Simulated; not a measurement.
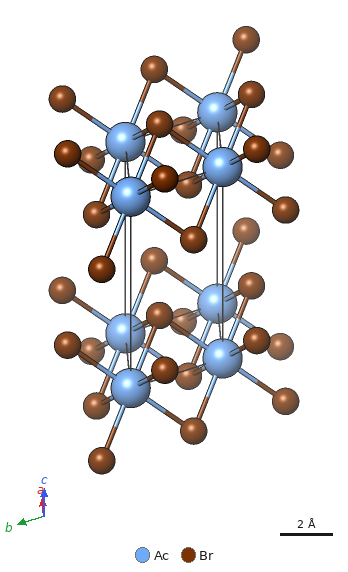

Solid AcBr₂ (built on the CdI2 type), before the relaxation. The picture is a ball-and-stick view of the cell of the calculation, seen from a free direction.

Computed with an electronic-structure code, DFT PBE, scalar-relativistic, plane waves, PAW.

The input:
```yaml
crystal:
  lattice:
    - [4.2367922206, 0.0, 0.0]
    - [-2.1183961103, 3.6691696936, 0.0]
    - [0.0, 0.0, 8.5734969809]
  atoms:
    - { symbol: Ac, position: [0.0, 0.0, 0.0] }
    - { symbol: Br, position: [0.3333333333, 0.6666666667, 0.2323845229] }
    - { symbol: Br, position: [0.6666666667, 0.3333333333, 0.7676154771] }
basis:
  ecutwfc: 600
  ecutrho_ratio: 5
kpoints:
  mp_grid: { grid: [10, 10, 4] }
hamiltonian:
  xc: pbe
scf:
  occupations: { method: gaussian, width: 0.05 }
output:
  forces: true
  stress: true
  eigenvalues: true
relax:
  f_tol: 0.01
  max_steps: 40
  cell: { stress_tol: 0.1, fix: [volume] }
```

What does the optimiser find from here?

Answer. The energy falls by 0.6 meV per atom in 3 accepted moves (4 points after the start). Largest force component: 0.044 eV/Å at the start, 0.0023 eV/Å at the end. Pressure: −0.05 GPa at the start and −0.11 GPa at the end. At 1 point the geometry stayed and the basis and grid were re-selected for the new cell (energy shift of less than 0.05 meV per atom at most each time). The largest moves relative to the cell, 0.007 Å, are those of Br2 and Br3. Br3 goes along −c. Ac stays in place. The drawn cell changes at constant volume: a = b 4.237 → 4.205 Å (−0.7 %), c 8.573 → 8.703 Å (+1.5 %). Near-neighbour distances that change, for instance: Ac1–Br2 3.155 → 3.164 Å. The space group stays P-3m1 (No. 164). The run took about 3 core-minutes on a shared host.

The structure at the end:

```
CELL_PARAMETERS angstrom
4.20513 0.00000 0.00000
-2.10256 3.64175 0.00000
0.00000 0.00000 8.70310
ATOMIC_POSITIONS crystal
Ac 0.00000 0.00000 0.00000
Br 0.33333 0.66667 0.23314
Br 0.66667 0.33333 0.76686
```

After the run, drawn alike:

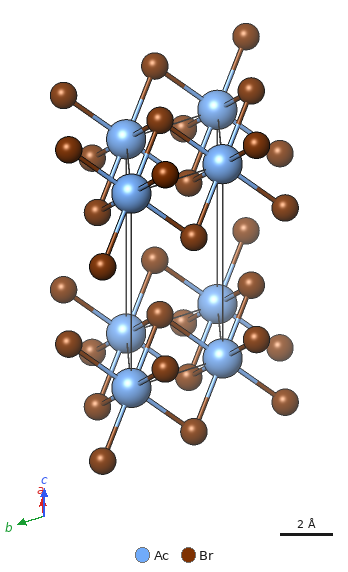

Limits of the set-up: an odd number of electrons was run without spin polarisation, which fails if the electron would localise.
